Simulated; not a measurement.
## Molecular dynamics, with input and output: HfNH₅BrO₂F (part 1 of 5)

- system: HfNH₅BrO₂F
- method: RKS PBE/def2-SVP

It belongs to a series of runs on one base structure; here: dynamics from the highest image of the converged band.

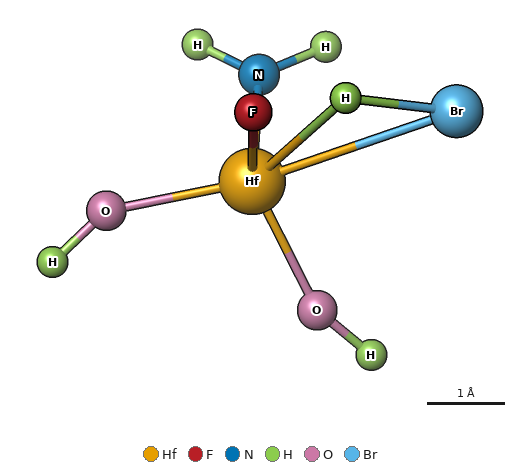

Fig. 1: The starting structure (ball-and-stick view, seen at a tilt). Sticks mark near contacts.

**Key numbers**

```tsv
quantity	value
outcome	finished
mean temperature over the second half	73 K
trajectory	200 steps, 100 fs
ensemble	nve
temperature in the input	100.0 K
time step	0.5 fs
potential energy (last step)	−79708.9515 eV
mean-field energy (last step)	−79708.9515 eV
largest force (length of the vector) (last step)	0.803 eV/Å
hardware	4 threads of Arm Neoverse V1, 24 GiB of memory available, shared host
wall time	7.8 min (CPU time 30 min)
peak memory	0.23 GiB
```

So short a trajectory is not equilibrated.

**The input**
```yaml
crystal:
  periodic: [false, false, false]
  atoms:
    - { symbol: Hf, position_ang: [0.072835, -0.255851, 0.122785] }
    - { symbol: F, position_ang: [0.244914, 0.159798, 2.205072] }
    - { symbol: "N", position_ang: [1.834064, 0.009721, -0.850293] }
    - { symbol: H, position_ang: [2.544577, -0.71905, -0.983076] }
    - { symbol: H, position_ang: [2.124811, 0.854891, -1.353385] }
    - { symbol: O, position_ang: [-0.824996, 1.407386, -0.286729] }
    - { symbol: H, position_ang: [-1.602985, 1.84324, -0.664365] }
    - { symbol: O, position_ang: [-1.035816, -1.634448, -0.659465] }
    - { symbol: H, position_ang: [-1.249567, -2.510343, -1.006684] }
    - { symbol: Br, position_ang: [1.31633, -2.387323, 1.809981] }
    - { symbol: H, position_ang: [0.788936, -0.91742, 2.377258] }
basis:
  gaussian: { orbitals: def2-SVP }
hamiltonian:
  xc: pbe
md:
  timestep: 0.5
  n_steps: 200
  ensemble: nve
  temperature: 100.0
  initial_velocities: maxwell_boltzmann
  seed: 2595
```

Launch command:
```bash
dft run input.yaml --threads 4 --pin off --max-ram 5120MiB --backend cpu --events-out ev --progress --plain --runs-dir out
```

**What the program printed**
```
Engine: dft, aarch64-unknown-linux-gnu
Functional definition: PBE
  parameter kappa = 0.804
  parameter beta = 0.06672455060314922
  exchange = pbe_x(kappa = kappa, mu = beta*pi^2/3)
  correlation = pbe_c(beta = beta)
1555 factors; their error is unknown
mean field evaluation 1: about -79687.7306 eV, gradient 1.1e2 eV
mean field evaluation 2: about -79496.7806 eV, gradient 3.0e2 eV
mean field evaluation 4: about -79707.2519 eV, gradient 3.0e1 eV
mean field evaluation 8: about -79709.1060 eV, gradient 5.2e-1 eV
mean field evaluation 16: about -79708.9741 eV, gradient 3.3e-3 eV
mean field -79708.97410140 eV, -2929.2507695434 hartree, gradient 1.1e-5 eV, S^2 0.000000; 0 other end points of the search recorded, 0 dependent functions left out
the calculation of the forces begins
reference -79708.97418246 eV, -2929.2507725221 hartree; 42, 42 occupied and 103, 103 virtual orbitals, 1555 factors
md step     0: t =     0.00 fs  T =   100.0 K  F+E_penalty+E_count = -79708.97410140 eV  E_kin = 0.116334 eV  conserved = -79708.85776740 eV  (33 SCF iters)
these checks for a lower state are left out or cut short: starts, cluster_reference, orbital_swaps, neighbouring_geometries, increment
1555 factors; their error is unknown
mean field -79708.97182522 eV, -2929.2506858951 hartree, gradient 1.4e-5 eV, S^2 0.000000; 0 other end points of the search recorded, 0 dependent functions left out
the calculation of the forces begins
reference -79708.97190628 eV, -2929.2506888743 hartree; 42, 42 occupied and 103, 103 virtual orbitals, 1555 factors
md step     1: t =     0.50 fs  T =    98.1 K  F+E_penalty+E_count = -79708.97182522 eV  E_kin = 0.114112 eV  conserved = -79708.85771371 eV  (33 SCF iters)
[... from here on the SCF iterations and repeated set-up lines of each step are left out, up to the last step ...]
md step     2: t =     1.00 fs  T =    93.6 K  F+E_penalty+E_count = -79708.96642208 eV  E_kin = 0.108858 eV  conserved = -79708.85756439 eV  (33 SCF iters)
md step     3: t =     1.50 fs  T =    88.4 K  F+E_penalty+E_count = -79708.96021052 eV  E_kin = 0.102816 eV  conserved = -79708.85739419 eV  (34 SCF iters)
md step     4: t =     2.00 fs  T =    84.7 K  F+E_penalty+E_count = -79708.95580507 eV  E_kin = 0.098506 eV  conserved = -79708.85729909 eV  (33 SCF iters)
md step     5: t =     2.50 fs  T =    83.7 K  F+E_penalty+E_count = -79708.95466321 eV  E_kin = 0.097330 eV  conserved = -79708.85733325 eV  (34 SCF iters)
md step     6: t =     3.00 fs  T =    84.9 K  F+E_penalty+E_count = -79708.95627007 eV  E_kin = 0.098799 eV  conserved = -79708.85747105 eV  (34 SCF iters)
md step     7: t =     3.50 fs  T =    86.7 K  F+E_penalty+E_count = -79708.95851989 eV  E_kin = 0.100892 eV  conserved = -79708.85762748 eV  (33 SCF iters)
md step     8: t =     4.00 fs  T =    87.1 K  F+E_penalty+E_count = -79708.95899622 eV  E_kin = 0.101279 eV  conserved = -79708.85771740 eV  (33 SCF iters)
md step     9: t =     4.50 fs  T =    84.7 K  F+E_penalty+E_count = -79708.95627943 eV  E_kin = 0.098577 eV  conserved = -79708.85770281 eV  (33 SCF iters)
md step    10: t =     5.00 fs  T =    79.9 K  F+E_penalty+E_count = -79708.95055773 eV  E_kin = 0.092957 eV  conserved = -79708.85760104 eV  (33 SCF iters)
md step    11: t =     5.50 fs  T =    73.9 K  F+E_penalty+E_count = -79708.94338450 eV  E_kin = 0.085920 eV  conserved = -79708.85746466 eV  (33 SCF iters)
md step    12: t =     6.00 fs  T =    68.4 K  F+E_penalty+E_count = -79708.93687692 eV  E_kin = 0.079525 eV  conserved = -79708.85735205 eV  (33 SCF iters)
md step    13: t =     6.50 fs  T =    64.9 K  F+E_penalty+E_count = -79708.93279408 eV  E_kin = 0.075487 eV  conserved = -79708.85730661 eV  (33 SCF iters)
md step    14: t =     7.00 fs  T =    64.0 K  F+E_penalty+E_count = -79708.93184268 eV  E_kin = 0.074498 eV  conserved = -79708.85734517 eV  (33 SCF iters)
md step    15: t =     7.50 fs  T =    65.3 K  F+E_penalty+E_count = -79708.93341632 eV  E_kin = 0.075964 eV  conserved = -79708.85745186 eV  (32 SCF iters)
md step    16: t =     8.00 fs  T =    67.3 K  F+E_penalty+E_count = -79708.93585244 eV  E_kin = 0.078271 eV  conserved = -79708.85758150 eV  (34 SCF iters)
md step    17: t =     8.50 fs  T =    68.3 K  F+E_penalty+E_count = -79708.93714997 eV  E_kin = 0.079477 eV  conserved = -79708.85767341 eV  (33 SCF iters)
md step    18: t =     9.00 fs  T =    67.3 K  F+E_penalty+E_count = -79708.93591681 eV  E_kin = 0.078239 eV  conserved = -79708.85767778 eV  (33 SCF iters)
md step    19: t =     9.50 fs  T =    64.1 K  F+E_penalty+E_count = -79708.93212580 eV  E_kin = 0.074539 eV  conserved = -79708.85758635 eV  (34 SCF iters)
md step    20: t =    10.00 fs  T =    60.0 K  F+E_penalty+E_count = -79708.92720966 eV  E_kin = 0.069761 eV  conserved = -79708.85744834 eV  (33 SCF iters)
md step    21: t =    10.50 fs  T =    56.7 K  F+E_penalty+E_count = -79708.92329565 eV  E_kin = 0.065950 eV  conserved = -79708.85734572 eV  (33 SCF iters)
md step    22: t =    11.00 fs  T =    55.6 K  F+E_penalty+E_count = -79708.92196232 eV  E_kin = 0.064624 eV  conserved = -79708.85733870 eV  (33 SCF iters)
md step    23: t =    11.50 fs  T =    56.7 K  F+E_penalty+E_count = -79708.92333022 eV  E_kin = 0.065906 eV  conserved = -79708.85742404 eV  (33 SCF iters)
md step    24: t =    12.00 fs  T =    58.9 K  F+E_penalty+E_count = -79708.92610090 eV  E_kin = 0.068558 eV  conserved = -79708.85754300 eV  (33 SCF iters)
md step    25: t =    12.50 fs  T =    60.9 K  F+E_penalty+E_count = -79708.92843402 eV  E_kin = 0.070806 eV  conserved = -79708.85762772 eV  (33 SCF iters)
md step    26: t =    13.00 fs  T =    61.3 K  F+E_penalty+E_count = -79708.92898634 eV  E_kin = 0.071344 eV  conserved = -79708.85764206 eV  (33 SCF iters)
md step    27: t =    13.50 fs  T =    60.1 K  F+E_penalty+E_count = -79708.92749158 eV  E_kin = 0.069900 eV  conserved = -79708.85759120 eV  (33 SCF iters)
md step    28: t =    14.00 fs  T =    57.8 K  F+E_penalty+E_count = -79708.92470768 eV  E_kin = 0.067200 eV  conserved = -79708.85750729 eV  (33 SCF iters)
md step    29: t =    14.50 fs  T =    55.4 K  F+E_penalty+E_count = -79708.92192733 eV  E_kin = 0.064497 eV  conserved = -79708.85743018 eV  (33 SCF iters)
md step    30: t =    15.00 fs  T =    54.1 K  F+E_penalty+E_count = -79708.92035016 eV  E_kin = 0.062958 eV  conserved = -79708.85739263 eV  (33 SCF iters)
md step    31: t =    15.50 fs  T =    54.3 K  F+E_penalty+E_count = -79708.92055962 eV  E_kin = 0.063149 eV  conserved = -79708.85741111 eV  (33 SCF iters)
md step    32: t =    16.00 fs  T =    55.7 K  F+E_penalty+E_count = -79708.92226521 eV  E_kin = 0.064786 eV  conserved = -79708.85747964 eV  (33 SCF iters)
md step    33: t =    16.50 fs  T =    57.5 K  F+E_penalty+E_count = -79708.92440706 eV  E_kin = 0.066839 eV  conserved = -79708.85756856 eV  (33 SCF iters)
md step    34: t =    17.00 fs  T =    58.5 K  F+E_penalty+E_count = -79708.92563080 eV  E_kin = 0.067998 eV  conserved = -79708.85763288 eV  (33 SCF iters)
md step    35: t =    17.50 fs  T =    57.9 K  F+E_penalty+E_count = -79708.92498741 eV  E_kin = 0.067354 eV  conserved = -79708.85763301 eV  (33 SCF iters)
md step    36: t =    18.00 fs  T =    55.8 K  F+E_penalty+E_count = -79708.92252485 eV  E_kin = 0.064963 eV  conserved = -79708.85756177 eV  (33 SCF iters)
md step    37: t =    18.50 fs  T =    53.2 K  F+E_penalty+E_count = -79708.91936432 eV  E_kin = 0.061903 eV  conserved = -79708.85746107 eV  (33 SCF iters)
md step    38: t =    19.00 fs  T =    51.3 K  F+E_penalty+E_count = -79708.91706297 eV  E_kin = 0.059666 eV  conserved = -79708.85739692 eV  (33 SCF iters)
md step    39: t =    19.50 fs  T =    50.9 K  F+E_penalty+E_count = -79708.91660653 eV  E_kin = 0.059193 eV  conserved = -79708.85741397 eV  (33 SCF iters)
md step    40: t =    20.00 fs  T =    51.8 K  F+E_penalty+E_count = -79708.91774681 eV  E_kin = 0.060249 eV  conserved = -79708.85749761 eV  (32 SCF iters)
md step    41: t =    20.50 fs  T =    53.0 K  F+E_penalty+E_count = -79708.91921824 eV  E_kin = 0.061632 eV  conserved = -79708.85758636 eV  (32 SCF iters)
md step    42: t =    21.00 fs  T =    53.3 K  F+E_penalty+E_count = -79708.91964788 eV  E_kin = 0.062025 eV  conserved = -79708.85762253 eV  (33 SCF iters)
md step    43: t =    21.50 fs  T =    52.3 K  F+E_penalty+E_count = -79708.91843795 eV  E_kin = 0.060848 eV  conserved = -79708.85758961 eV  (33 SCF iters)
md step    44: t =    22.00 fs  T =    50.3 K  F+E_penalty+E_count = -79708.91604532 eV  E_kin = 0.058532 eV  conserved = -79708.85751302 eV  (33 SCF iters)
md step    45: t =    22.50 fs  T =    48.3 K  F+E_penalty+E_count = -79708.91362034 eV  E_kin = 0.056185 eV  conserved = -79708.85743517 eV  (34 SCF iters)
md step    46: t =    23.00 fs  T =    47.3 K  F+E_penalty+E_count = -79708.91236012 eV  E_kin = 0.054969 eV  conserved = -79708.85739111 eV  (34 SCF iters)
md step    47: t =    23.50 fs  T =    47.8 K  F+E_penalty+E_count = -79708.91295177 eV  E_kin = 0.055554 eV  conserved = -79708.85739739 eV  (33 SCF iters)
md step    48: t =    24.00 fs  T =    49.7 K  F+E_penalty+E_count = -79708.91529659 eV  E_kin = 0.057845 eV  conserved = -79708.85745163 eV  (33 SCF iters)
md step    49: t =    24.50 fs  T =    52.4 K  F+E_penalty+E_count = -79708.91854281 eV  E_kin = 0.061008 eV  conserved = -79708.85753491 eV  (34 SCF iters)
md step    50: t =    25.00 fs  T =    54.8 K  F+E_penalty+E_count = -79708.92139339 eV  E_kin = 0.063779 eV  conserved = -79708.85761470 eV  (34 SCF iters)
md step    51: t =    25.50 fs  T =    55.9 K  F+E_penalty+E_count = -79708.92263068 eV  E_kin = 0.064979 eV  conserved = -79708.85765203 eV  (33 SCF iters)
md step    52: t =    26.00 fs  T =    55.1 K  F+E_penalty+E_count = -79708.92172476 eV  E_kin = 0.064106 eV  conserved = -79708.85761835 eV  (33 SCF iters)
md step    53: t =    26.50 fs  T =    53.1 K  F+E_penalty+E_count = -79708.91925325 eV  E_kin = 0.061735 eV  conserved = -79708.85751863 eV  (34 SCF iters)
md step    54: t =    27.00 fs  T =    51.0 K  F+E_penalty+E_count = -79708.91678885 eV  E_kin = 0.059386 eV  conserved = -79708.85740309 eV  (33 SCF iters)
md step    55: t =    27.50 fs  T =    50.5 K  F+E_penalty+E_count = -79708.91610924 eV  E_kin = 0.058764 eV  conserved = -79708.85734563 eV  (33 SCF iters)
md step    56: t =    28.00 fs  T =    52.2 K  F+E_penalty+E_count = -79708.91807874 eV  E_kin = 0.060686 eV  conserved = -79708.85739320 eV  (33 SCF iters)
md step    57: t =    28.50 fs  T =    55.4 K  F+E_penalty+E_count = -79708.92196274 eV  E_kin = 0.064440 eV  conserved = -79708.85752259 eV  (34 SCF iters)
md step    58: t =    29.00 fs  T =    58.5 K  F+E_penalty+E_count = -79708.92576853 eV  E_kin = 0.068113 eV  conserved = -79708.85765568 eV  (33 SCF iters)
md step    59: t =    29.50 fs  T =    59.9 K  F+E_penalty+E_count = -79708.92742691 eV  E_kin = 0.069713 eV  conserved = -79708.85771361 eV  (33 SCF iters)
md step    60: t =    30.00 fs  T =    58.7 K  F+E_penalty+E_count = -79708.92600117 eV  E_kin = 0.068334 eV  conserved = -79708.85766671 eV  (33 SCF iters)
md step    61: t =    30.50 fs  T =    55.5 K  F+E_penalty+E_count = -79708.92216085 eV  E_kin = 0.064616 eV  conserved = -79708.85754521 eV  (33 SCF iters)
md step    62: t =    31.00 fs  T =    51.9 K  F+E_penalty+E_count = -79708.91774549 eV  E_kin = 0.060333 eV  conserved = -79708.85741222 eV  (33 SCF iters)
md step    63: t =    31.50 fs  T =    49.4 K  F+E_penalty+E_count = -79708.91480055 eV  E_kin = 0.057472 eV  conserved = -79708.85732833 eV  (33 SCF iters)
md step    64: t =    32.00 fs  T =    49.3 K  F+E_penalty+E_count = -79708.91463178 eV  E_kin = 0.057306 eV  conserved = -79708.85732625 eV  (33 SCF iters)
md step    65: t =    32.50 fs  T =    51.5 K  F+E_penalty+E_count = -79708.91727653 eV  E_kin = 0.059873 eV  conserved = -79708.85740379 eV  (34 SCF iters)
md step    66: t =    33.00 fs  T =    55.0 K  F+E_penalty+E_count = -79708.92152777 eV  E_kin = 0.063999 eV  conserved = -79708.85752844 eV  (33 SCF iters)
md step    67: t =    33.50 fs  T =    58.3 K  F+E_penalty+E_count = -79708.92544636 eV  E_kin = 0.067798 eV  conserved = -79708.85764885 eV  (33 SCF iters)
md step    68: t =    34.00 fs  T =    59.7 K  F+E_penalty+E_count = -79708.92717811 eV  E_kin = 0.069468 eV  conserved = -79708.85770999 eV  (33 SCF iters)
md step    69: t =    34.50 fs  T =    58.6 K  F+E_penalty+E_count = -79708.92581513 eV  E_kin = 0.068140 eV  conserved = -79708.85767492 eV  (33 SCF iters)
md step    70: t =    35.00 fs  T =    55.4 K  F+E_penalty+E_count = -79708.92195460 eV  E_kin = 0.064406 eV  conserved = -79708.85754821 eV  (33 SCF iters)
md step    71: t =    35.50 fs  T =    51.8 K  F+E_penalty+E_count = -79708.91759450 eV  E_kin = 0.060207 eV  conserved = -79708.85738772 eV  (33 SCF iters)
md step    72: t =    36.00 fs  T =    49.8 K  F+E_penalty+E_count = -79708.91522151 eV  E_kin = 0.057939 eV  conserved = -79708.85728228 eV  (33 SCF iters)
md step    73: t =    36.50 fs  T =    50.8 K  F+E_penalty+E_count = -79708.91645234 eV  E_kin = 0.059155 eV  conserved = -79708.85729747 eV  (33 SCF iters)
md step    74: t =    37.00 fs  T =    54.7 K  F+E_penalty+E_count = -79708.92104697 eV  E_kin = 0.063619 eV  conserved = -79708.85742791 eV  (33 SCF iters)
md step    75: t =    37.50 fs  T =    59.7 K  F+E_penalty+E_count = -79708.92699954 eV  E_kin = 0.069402 eV  conserved = -79708.85759801 eV  (34 SCF iters)
md step    76: t =    38.00 fs  T =    63.6 K  F+E_penalty+E_count = -79708.93167848 eV  E_kin = 0.073964 eV  conserved = -79708.85771466 eV  (33 SCF iters)
md step    77: t =    38.50 fs  T =    64.9 K  F+E_penalty+E_count = -79708.93325027 eV  E_kin = 0.075527 eV  conserved = -79708.85772318 eV  (33 SCF iters)
md step    78: t =    39.00 fs  T =    63.5 K  F+E_penalty+E_count = -79708.93154127 eV  E_kin = 0.073913 eV  conserved = -79708.85762868 eV  (33 SCF iters)
md step    79: t =    39.50 fs  T =    60.6 K  F+E_penalty+E_count = -79708.92798569 eV  E_kin = 0.070504 eV  conserved = -79708.85748207 eV  (33 SCF iters)
md step    80: t =    40.00 fs  T =    58.0 K  F+E_penalty+E_count = -79708.92485103 eV  E_kin = 0.067501 eV  conserved = -79708.85735016 eV  (35 SCF iters)
md step    81: t =    40.50 fs  T =    57.5 K  F+E_penalty+E_count = -79708.92419174 eV  E_kin = 0.066903 eV  conserved = -79708.85728853 eV  (33 SCF iters)
md step    82: t =    41.00 fs  T =    59.9 K  F+E_penalty+E_count = -79708.92696896 eV  E_kin = 0.069646 eV  conserved = -79708.85732279 eV  (33 SCF iters)
md step    83: t =    41.50 fs  T =    64.6 K  F+E_penalty+E_count = -79708.93264452 eV  E_kin = 0.075204 eV  conserved = -79708.85744010 eV  (33 SCF iters)
md step    84: t =    42.00 fs  T =    70.3 K  F+E_penalty+E_count = -79708.93938859 eV  E_kin = 0.081797 eV  conserved = -79708.85759187 eV  (33 SCF iters)
md step    85: t =    42.50 fs  T =    74.9 K  F+E_penalty+E_count = -79708.94484945 eV  E_kin = 0.087140 eV  conserved = -79708.85770970 eV  (33 SCF iters)
md step    86: t =    43.00 fs  T =    76.9 K  F+E_penalty+E_count = -79708.94722321 eV  E_kin = 0.089490 eV  conserved = -79708.85773355 eV  (33 SCF iters)
md step    87: t =    43.50 fs  T =    76.1 K  F+E_penalty+E_count = -79708.94617266 eV  E_kin = 0.088528 eV  conserved = -79708.85764503 eV  (34 SCF iters)
md step    88: t =    44.00 fs  T =    73.6 K  F+E_penalty+E_count = -79708.94308584 eV  E_kin = 0.085598 eV  conserved = -79708.85748748 eV  (34 SCF iters)
md step    89: t =    44.50 fs  T =    71.4 K  F+E_penalty+E_count = -79708.94039224 eV  E_kin = 0.083043 eV  conserved = -79708.85734961 eV  (33 SCF iters)
md step    90: t =    45.00 fs  T =    71.3 K  F+E_penalty+E_count = -79708.94020559 eV  E_kin = 0.082893 eV  conserved = -79708.85731244 eV  (33 SCF iters)
md step    91: t =    45.50 fs  T =    73.7 K  F+E_penalty+E_count = -79708.94310279 eV  E_kin = 0.085709 eV  conserved = -79708.85739346 eV  (34 SCF iters)
md step    92: t =    46.00 fs  T =    77.6 K  F+E_penalty+E_count = -79708.94785363 eV  E_kin = 0.090316 eV  conserved = -79708.85753804 eV  (34 SCF iters)
md step    93: t =    46.50 fs  T =    81.3 K  F+E_penalty+E_count = -79708.95223435 eV  E_kin = 0.094572 eV  conserved = -79708.85766279 eV  (34 SCF iters)
md step    94: t =    47.00 fs  T =    83.0 K  F+E_penalty+E_count = -79708.95429495 eV  E_kin = 0.096586 eV  conserved = -79708.85770937 eV  (33 SCF iters)
md step    95: t =    47.50 fs  T =    82.2 K  F+E_penalty+E_count = -79708.95327577 eV  E_kin = 0.095608 eV  conserved = -79708.85766805 eV  (34 SCF iters)
md step    96: t =    48.00 fs  T =    79.3 K  F+E_penalty+E_count = -79708.94978903 eV  E_kin = 0.092221 eV  conserved = -79708.85756852 eV  (34 SCF iters)
md step    97: t =    48.50 fs  T =    75.6 K  F+E_penalty+E_count = -79708.94537916 eV  E_kin = 0.087922 eV  conserved = -79708.85745679 eV  (33 SCF iters)
md step    98: t =    49.00 fs  T =    72.6 K  F+E_penalty+E_count = -79708.94179812 eV  E_kin = 0.084421 eV  conserved = -79708.85737724 eV  (33 SCF iters)
md step    99: t =    49.50 fs  T =    71.3 K  F+E_penalty+E_count = -79708.94029579 eV  E_kin = 0.082936 eV  conserved = -79708.85736025 eV  (34 SCF iters)
md step   100: t =    50.00 fs  T =    72.0 K  F+E_penalty+E_count = -79708.94113479 eV  E_kin = 0.083721 eV  conserved = -79708.85741358 eV  (34 SCF iters)
md step   101: t =    50.50 fs  T =    73.9 K  F+E_penalty+E_count = -79708.94347708 eV  E_kin = 0.085961 eV  conserved = -79708.85751624 eV  (34 SCF iters)
md step   102: t =    51.00 fs  T =    75.7 K  F+E_penalty+E_count = -79708.94573006 eV  E_kin = 0.088109 eV  conserved = -79708.85762059 eV  (34 SCF iters)
md step   103: t =    51.50 fs  T =    76.2 K  F+E_penalty+E_count = -79708.94629845 eV  E_kin = 0.088629 eV  conserved = -79708.85766979 eV  (34 SCF iters)
md step   104: t =    52.00 fs  T =    74.6 K  F+E_penalty+E_count = -79708.94445252 eV  E_kin = 0.086823 eV  conserved = -79708.85762998 eV  (34 SCF iters)
md step   105: t =    52.50 fs  T =    71.6 K  F+E_penalty+E_count = -79708.94082496 eV  E_kin = 0.083306 eV  conserved = -79708.85751856 eV  (34 SCF iters)
md step   106: t =    53.00 fs  T =    68.5 K  F+E_penalty+E_count = -79708.93712402 eV  E_kin = 0.079722 eV  conserved = -79708.85740228 eV  (34 SCF iters)
md step   107: t =    53.50 fs  T =    66.8 K  F+E_penalty+E_count = -79708.93511799 eV  E_kin = 0.077763 eV  conserved = -79708.85735465 eV  (34 SCF iters)
md step   108: t =    54.00 fs  T =    67.2 K  F+E_penalty+E_count = -79708.93553626 eV  E_kin = 0.078135 eV  conserved = -79708.85740119 eV  (33 SCF iters)
```
